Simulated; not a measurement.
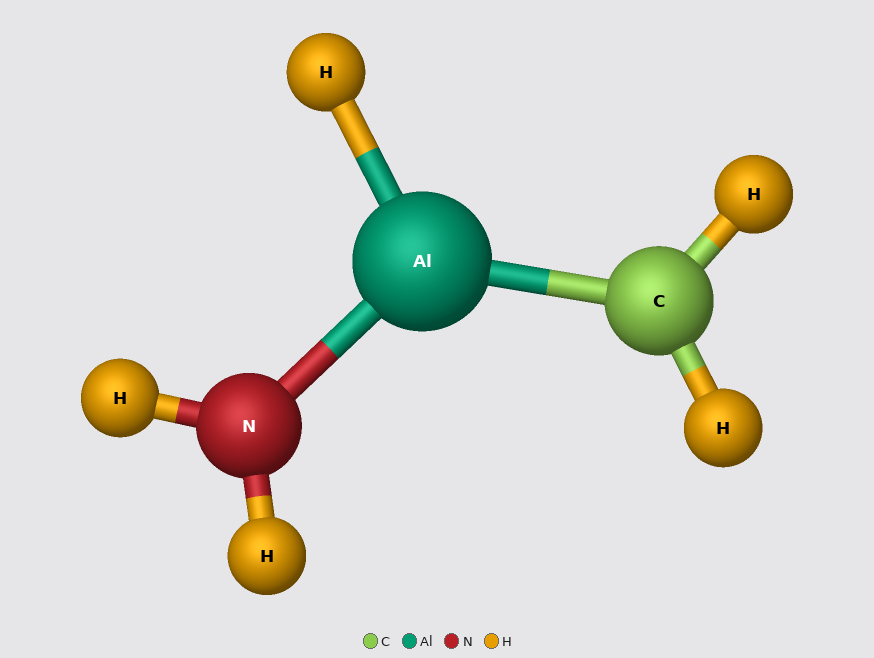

Charge −1, singlet. Computed geometry: PBE0-D4/def2-TZVPD optimisation. No frequency run is at hand to confirm it as a minimum. Level of theory: RKS PBE-D4/def2-TZVPPD.

Computed properties:

The species is CH5AlN(-).
- dispersion correction: −13.3 kJ/mol

Cost: the PBE-D4/def2-TZVPPD run behind this (8 atoms in its input) needed 2 s on 2 threads of Arm Neoverse V2. The host was shared, and the program was a development build.
